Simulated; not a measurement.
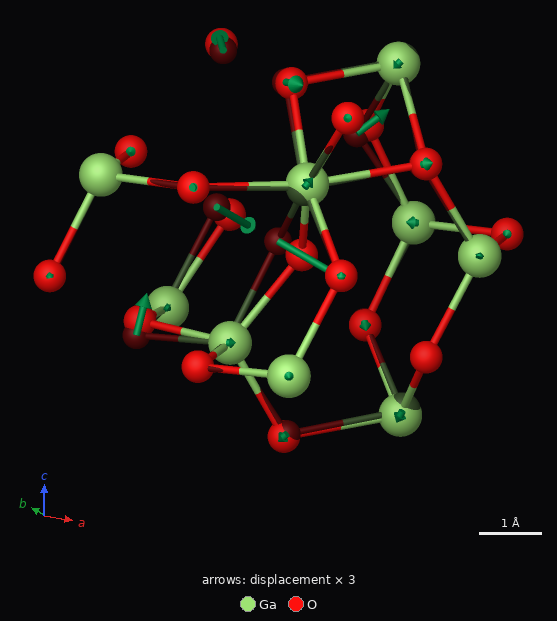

This is a relaxation of a defect cell of composition Ga₆₃O₉₆ (cell charge +1). The starting structure is drawn faded, the final one solid; green arrows show the displacements, 3 times their true length.

The picture is a ball-and-stick view of the atoms within 4.2 Å of the atom that moves most (axes of the cell of the calculation (origin shifted)), seen slightly off an axis.

All numbers below come from DFT, PBEsol, PAW, plane waves. (plane-wave cutoff 420 eV; k-point mesh 1 × 1 × 1; mesh shifted by (0.25, 0.25, 0.25); collinear spin; atoms relaxed in a fixed cell; force threshold 0.03 eV/Å; at most 80 steps)

### Which element moves most?

Oxygen: up to 0.45 Å, against 0.09 Å for gallium.

### What happened in the run?

Over 6 geometry steps the energy falls by 2.311 eV per cell of the calculation. The largest force component goes from 1.3 to 0.017 eV/Å. The atom that moves furthest is an O atom (0.45 Å along [3 −2 −1]). By element the largest moves are O 0.45 Å, Ga 0.09 Å. The lattice vectors keep their values. Some distances before and after: Ga–O 2.116 → 1.945 Å, Ga–O 2.124 → 1.999 Å, Ga–O 1.888 → 1.972 Å, Ga–O 1.997 → 1.930 Å. Among the angles between lasting bonds that change: O–Ga–O 80.5° → 93.8°, O–Ga–O 103.4° → 92.7°, O–Ga–O 119.0° → 110.9°.

Limits of the set-up: the cell is charged, on a uniform background, and energies carry no finite-size correction.

Time and hardware: the PBEsol relaxation behind this (159 atoms in its input) took 24 s of wall time on one NVIDIA GB200 GPU, with 8 threads of Arm Neoverse V2. Command: `dft run in.yaml --threads 8 --pin off --max-ram 118750MiB --runs-dir r --events-out ev --progress --plain --backend cuda --devices 0, --max-vram 170GiB`. The host was shared, so the time is rough. The program was a development build.
